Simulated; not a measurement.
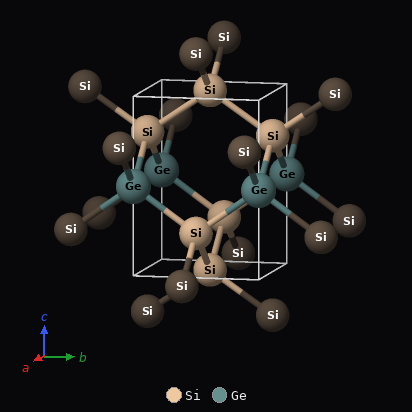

Figure: ball-and-stick view slightly off an axis. One conventional unit cell is framed, with atoms on its boundary repeated. Every bond is drawn to its end, so some atoms lie outside the box, in fainter colours.

Si3Ge, space group Pmm2 (No. 25), a = 3.768 Å, b = 3.888 Å, c = 5.484 Å, α = 90.00°, β = 90.00°, γ = 90.00°. Origin of the cell: a structure type filled with these elements by a generator (whether the compound takes this form wasn't checked). The cell was then strained or its atoms displaced on purpose. A calculation with the program used it as input.

This one geometry was computed with an electronic-structure code (DFT, plane waves, PAW) at three levels of theory: HSE06, PBE and r2SCAN. It was relaxed with r2SCAN and then strained.

Which level gives the highest pressure at this volume, and what does that say about its equilibrium volume?

Answer. Highest: PBE (4.8 GPa), which points to the largest equilibrium volume. Lowest, with the smallest volume: HSE06 (3.3 GPa) and r2SCAN (3.1 GPa). Levels within 0.5 GPa of each other can't be told apart.

How does the band gap change with the level of theory?

Answer. PBE: a gap of 0.07 eV, indirect; r2SCAN: a gap of 0.25 eV, indirect; HSE06: a gap of 0.63 eV, indirect.

Collect the results in a table.

Answer.
| level | cutoff (eV) | k-mesh of the run's cell | gap (eV) | pressure (GPa) |
| --- | --- | --- | --- | --- |
| HSE06 | 420 | 4×4×4 | 0.63 | 3.3 |
| PBE | 420 | 6×6×6 | 0.07 | 4.8 |
| r2SCAN | 500 | 6×6×6 | 0.25 | 3.1 |

Gaps are taken on the k-mesh, the band path or extra points of each run.

Wall-clock times with 4 atoms in the input: PBE single point, 6.4 s; r2SCAN single point, 14 s; HSE06 single point, 68 s. They ran on 4 threads of Arm Neoverse N1. Launch command: `dft run input.yaml --threads 4 --pin off --max-ram 3686MiB --backend cpu --events-out ev --progress --plain --runs-dir out`. Each time covers all that its run computed. The hosts were shared, so the times are rough. The program was a development build.
